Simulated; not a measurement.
# Geometry relaxation, with input and output: AlN$_{2}$H$_{5}$

System: AlN$_{2}$H$_{5}$.
Method: RKS BHLYP-D4/def2-SVP.

The input holds or restrains some coordinates. Figures and captions count atoms from 1; the log counts them from 0 in places.

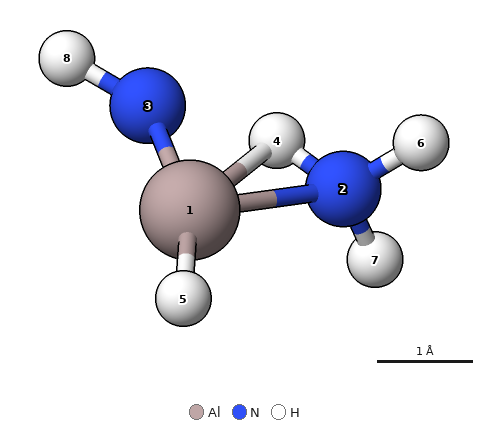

The input geometry (ball-and-stick view, seen at a tilt; atoms are numbered from 1 in the order of the input). Sticks mark near contacts. Bond lengths as drawn: Al–H 1.56 to 1.86 Å, Al–N 1.70 to 1.98 Å and H–N 0.92 to 1.01 Å.

### The input
```yaml
crystal:
  periodic: [false, false, false]
  atoms:
    - { symbol: Al, position_ang: [-0.939916, 0.259168, 0.495594] }
    - { symbol: "N", position_ang: [0.463407, 0.201964, -0.905722] }
    - { symbol: "N", position_ang: [0.294325, -0.721019, 1.127796] }
    - { symbol: H, position_ang: [0.701234, -0.293253, -0.170248] }
    - { symbol: H, position_ang: [-2.28222, 1.051578, 0.357258] }
    - { symbol: H, position_ang: [0.323687, -0.29305, -1.776142] }
    - { symbol: H, position_ang: [1.027361, 1.011832, -1.125167] }
    - { symbol: H, position_ang: [0.411919, -1.21722, 1.996631] }
basis:
  gaussian: { orbitals: def2-SVP }
hamiltonian:
  xc: { name: BHLYP }
  dispersion: d4
output:
  forces: true
relax:
  f_tol: 0.02
  max_steps: 50
  escape_saddle: false
  constraints: [{ distance: [1, 3] }, { distance: [2, 3] }]
scf:
  lower_state_search: "off"
```

Launch command:
```bash
dft run input.yaml --threads 1 --pin off --max-ram 2560MiB --backend cpu --events-out ev --progress --plain --runs-dir out
```

### What the program printed
```
The last accepted step is kept in [file] (removed where the run ends without a failure and the disk answers)
Engine: dft, aarch64-unknown-linux-gnu
Functional definition: BHLYP
  parameter a = 0.5
  exchange = (1 - a)*b88_x + a*exact_x
  correlation = lyp_c
these checks for a lower state are left out or cut short: stability, starts, cluster_reference, orbital_swaps, neighbouring_geometries, increment
762 factors; integrals over basis functions are off by at most 3.2e-4 eV
mean field evaluation 1: about -9639.2390 eV, gradient 7.0e1 eV
mean field evaluation 2: about -9601.0639 eV, gradient 1.3e2 eV
mean field evaluation 4: about -9650.1049 eV, gradient 9.0e0 eV
mean field evaluation 8: about -9650.2720 eV, gradient 1.2e-1 eV
mean field evaluation 16: about -9650.2720 eV, gradient 7.9e-6 eV
mean field -9650.27202659 eV, -354.6409557877 hartree, gradient 7.9e-6 eV, S^2 0.000000; 0 other end points of the search recorded, 0 dependent functions left out
the calculation of the forces begins
reference -9650.27218417 eV, -354.6409615789 hartree; 16, 16 occupied and 55, 55 virtual orbitals, 762 factors
relax step   1: F+E_penalty+E_count = -9650.41373738 eV  Δ(F+E_penalty+E_count) = +0.000e0 eV  max|allowed force component| = 2.510e-1 eV/Å  Δτ_max = 0.0000 Å  (14 SCF iters, accepted)
  distance N 1 - H 3 held at 0.918000 Å   reaction = -1.0941e1 eV/Å
  distance N 2 - H 3 held at 1.426000 Å   reaction = -3.7963e0 eV/Å
these checks for a lower state are left out or cut short: stability, starts, cluster_reference, orbital_swaps, neighbouring_geometries, increment
762 factors; integrals over basis functions are off by at most 3.3e-4 eV
mean field -9650.28147577 eV, -354.6413030389 hartree, gradient 8.6e-6 eV, S^2 0.000000; 0 other end points of the search recorded, 0 dependent functions left out
the calculation of the forces begins
reference -9650.28163327 eV, -354.6413088269 hartree; 16, 16 occupied and 55, 55 virtual orbitals, 762 factors
relax step   2: F+E_penalty+E_count = -9650.42317660 eV  Δ(F+E_penalty+E_count) = -9.439e-3 eV  max|allowed force component| = 1.563e-1 eV/Å  Δτ_max = 0.0107 Å  (17 SCF iters, accepted)
  distance N 1 - H 3 held at 0.918000 Å   reaction = -1.0811e1 eV/Å
  distance N 2 - H 3 held at 1.426000 Å   reaction = -3.8007e0 eV/Å
these checks for a lower state are left out or cut short: stability, starts, cluster_reference, orbital_swaps, neighbouring_geometries, increment
762 factors; integrals over basis functions are off by at most 3.2e-4 eV
mean field -9650.28799055 eV, -354.6415424525 hartree, gradient 8.9e-6 eV, S^2 0.000000; 0 other end points of the search recorded, 0 dependent functions left out
the calculation of the forces begins
reference -9650.28814781 eV, -354.6415482316 hartree; 16, 16 occupied and 55, 55 virtual orbitals, 762 factors
relax step   3: F+E_penalty+E_count = -9650.42958805 eV  Δ(F+E_penalty+E_count) = -6.411e-3 eV  max|allowed force component| = 5.819e-2 eV/Å  Δτ_max = 0.0233 Å  (16 SCF iters, accepted)
  distance N 1 - H 3 held at 0.918000 Å   reaction = -1.0547e1 eV/Å
  distance N 2 - H 3 held at 1.426000 Å   reaction = -3.7455e0 eV/Å
these checks for a lower state are left out or cut short: stability, starts, cluster_reference, orbital_swaps, neighbouring_geometries, increment
762 factors; integrals over basis functions are off by at most 3.2e-4 eV
mean field -9650.28815840 eV, -354.6415486210 hartree, gradient 8.2e-6 eV, S^2 0.000000; 0 other end points of the search recorded, 0 dependent functions left out
the calculation of the forces begins
reference -9650.28831562 eV, -354.6415543986 hartree; 16, 16 occupied and 55, 55 virtual orbitals, 762 factors
relax step   4: F+E_penalty+E_count = -9650.42980216 eV  Δ(F+E_penalty+E_count) = -2.141e-4 eV  max|allowed force component| = 3.713e-2 eV/Å  Δτ_max = 0.0076 Å  (17 SCF iters, accepted)
  distance N 1 - H 3 held at 0.918000 Å   reaction = -1.0536e1 eV/Å
  distance N 2 - H 3 held at 1.426000 Å   reaction = -3.7559e0 eV/Å
these checks for a lower state are left out or cut short: stability, starts, cluster_reference, orbital_swaps, neighbouring_geometries, increment
762 factors; integrals over basis functions are off by at most 3.2e-4 eV
mean field evaluation 32: about -9650.2847 eV, gradient 1.7e-1 eV
mean field -9650.28827683 eV, -354.6415529730 hartree, gradient 1.8e-6 eV, S^2 0.000000; 0 other end points of the search recorded, 0 dependent functions left out
the calculation of the forces begins
reference -9650.28843404 eV, -354.6415587506 hartree; 16, 16 occupied and 55, 55 virtual orbitals, 762 factors
relax step   5: F+E_penalty+E_count = -9650.42990243 eV  Δ(F+E_penalty+E_count) = -1.003e-4 eV  max|allowed force component| = 1.447e-2 eV/Å  Δτ_max = 0.0024 Å  (15 SCF iters, accepted)
  distance N 1 - H 3 held at 0.918000 Å   reaction = -1.0544e1 eV/Å
  distance N 2 - H 3 held at 1.426000 Å   reaction = -3.7581e0 eV/Å
```

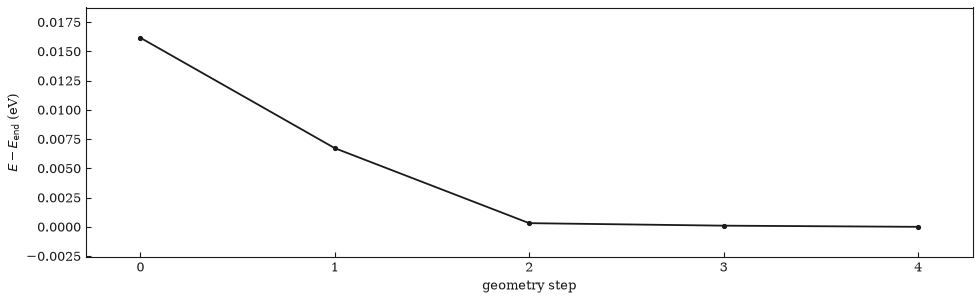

Progress of the restrained relaxation, step by step (the first geometry is step 0 here and step 1 in the log).

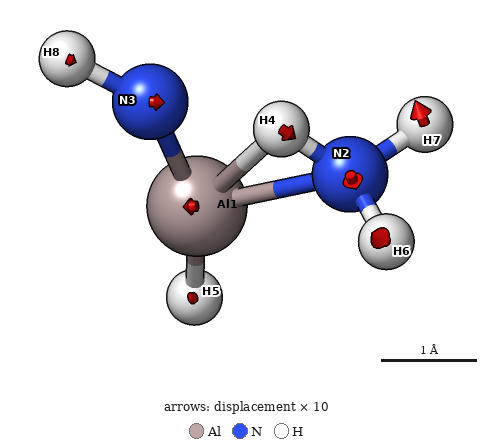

The starting structure with the displacements as red arrows, magnified 10 times (ball-and-stick view, seen at a tilt). The two geometries are laid on each other by the best rigid fit. The energy falls by 0.016 eV in 4 geometry steps. The largest force component goes from 0.25 to 0.014 eV/Å. The largest moves after the best rigid fit, 0.030 Å, are those of H6 and H7. Largest moves by element: H 0.030 Å, N 0.025 Å, Al 0.017 Å. Among the contacts that change: Al1–H4 1.855 → 1.867 Å, Al1–N2 1.984 → 1.994 Å. Among the angles that change: H4–N2–H6 117.5° → 114.2°, H6–N2–H7 106.4° → 108.5°. (Atoms are counted from 1 in the order of the input.)

```
Total energy: -9650.43005964 eV, -354.6467633954 hartree
Atom 0 at    -0.950315     0.257695     0.509516 Å, force    -0.004518     0.004649    -0.000580 eV/Å
Atom 1 at     0.444773     0.216604    -0.914894 Å, force    -2.884213     5.729730    -8.369904 eV/Å
Atom 2 at     0.302381    -0.718206     1.113043 Å, force    -1.022603    -1.156582     3.428418 eV/Å
Atom 3 at     0.695891    -0.282473    -0.186481 Å, force     3.917548    -4.579396     4.943711 eV/Å
Atom 4 at    -2.290122     1.052879     0.363112 Å, force    -0.000288    -0.000212     0.000227 eV/Å
Atom 5 at     0.336068    -0.318248    -1.765363 Å, force     0.000267    -0.000403    -0.003873 eV/Å
Atom 6 at     1.049305     1.003598    -1.105636 Å, force     0.000526     0.002256    -0.000987 eV/Å
Atom 7 at     0.411816    -1.211850     1.986702 Å, force    -0.006720    -0.000041     0.002987 eV/Å
Dipole moment:    -0.017624     0.287795    -0.557617 e Å
Checks for a lower state left out: stability, starts, cluster_reference, orbital_swaps, neighbouring_geometries, increment
```

### Trajectory as extended XYZ (Å, eV, eV/Å), 5 frames, from step=1 to step=5
```
8
Properties=species:S:1:pos:R:3:forces:R:3 step=1 energy=-9650.41374
Al   -0.9399    0.2592    0.4956   -0.0881  -0.0414   0.1810
N     0.4634    0.2020   -0.9057   -3.0333   6.0460  -8.8502
N     0.2943   -0.7210    1.1278   -1.0281  -1.0434   3.2047
H     0.7012   -0.2933   -0.1702    4.0348  -4.7024   5.0668
H    -2.2822    1.0516    0.3573    0.0086   0.0137  -0.0371
H     0.3237   -0.2930   -1.7761    0.0200  -0.2240   0.1423
H     1.0274    1.0118   -1.1252    0.1204  -0.0373   0.2348
H     0.4119   -1.2172    1.9966   -0.0344  -0.0111   0.0577
8
Properties=species:S:1:pos:R:3:forces:R:3 step=2 energy=-9650.42318
Al   -0.9449    0.2587    0.5024   -0.0579  -0.0152   0.0921
N     0.4557    0.2068   -0.9073   -2.9833   5.9429  -8.6994
N     0.2960   -0.7194    1.1229   -1.0004  -1.1178   3.3217
H     0.7007   -0.2900   -0.1753    3.9912  -4.6503   5.0154
H    -2.2848    1.0540    0.3553    0.0049   0.0056  -0.0164
H     0.3277   -0.3018   -1.7715    0.0075  -0.1448   0.0970
H     1.0338    1.0089   -1.1182    0.0732  -0.0234   0.1563
H     0.4157   -1.2172    1.9915   -0.0353   0.0029   0.0333
8
Properties=species:S:1:pos:R:3:forces:R:3 step=3 energy=-9650.42959
Al   -0.9513    0.2576    0.5099   -0.0143   0.0087   0.0075
N     0.4439    0.2176   -0.9158   -2.8415   5.7212  -8.3829
N     0.3006   -0.7182    1.1145   -1.0143  -1.1397   3.3889
H     0.6906   -0.2808   -0.1855    3.9178  -4.5902   4.9573
H    -2.2902    1.0537    0.3614   -0.0022  -0.0007   0.0024
H     0.3372   -0.3195   -1.7658    0.0022   0.0215   0.0213
H     1.0520    1.0032   -1.1049   -0.0269  -0.0270   0.0045
H     0.4170   -1.2136    1.9862   -0.0208   0.0062   0.0011
8
Properties=species:S:1:pos:R:3:forces:R:3 step=4 energy=-9650.42980
Al   -0.9502    0.2587    0.5098   -0.0052   0.0017  -0.0100
N     0.4447    0.2161   -0.9146   -2.8972   5.7249  -8.3643
N     0.3023   -0.7171    1.1128   -1.0152  -1.1730   3.4395
H     0.6981   -0.2819   -0.1862    3.9142  -4.5659   4.9470
H    -2.2903    1.0534    0.3629   -0.0001   0.0006   0.0005
H     0.3366   -0.3202   -1.7641    0.0006   0.0015  -0.0124
H     1.0473    1.0042   -1.1055    0.0078   0.0085  -0.0145
H     0.4114   -1.2133    1.9848   -0.0049   0.0017   0.0142
8
Properties=species:S:1:pos:R:3:forces:R:3 step=5 energy=-9650.42990
Al   -0.9503    0.2577    0.5095   -0.0045   0.0046  -0.0006
N     0.4448    0.2166   -0.9149   -2.8842   5.7297  -8.3699
N     0.3024   -0.7182    1.1130   -1.0226  -1.1566   3.4284
H     0.6959   -0.2825   -0.1865    3.9175  -4.5794   4.9437
H    -2.2901    1.0529    0.3631   -0.0003  -0.0002   0.0002
H     0.3361   -0.3182   -1.7654    0.0003  -0.0004  -0.0039
H     1.0493    1.0036   -1.1056    0.0005   0.0023  -0.0010
H     0.4118   -1.2119    1.9867   -0.0067   0.0000   0.0030
```

### Results in brief

- outcome: converged under the restraints of the input
- total energy: −9650.4301 eV
- mean-field energy: −9650.2884 eV
- largest force (length of the vector) at the end, held atoms and coordinates included: 10.545 eV/Å
- hardware: 1 thread of Arm Neoverse V2, 24 GiB of memory available, shared host
- wall time: 7.2 s
- peak memory: 0.12 GiB
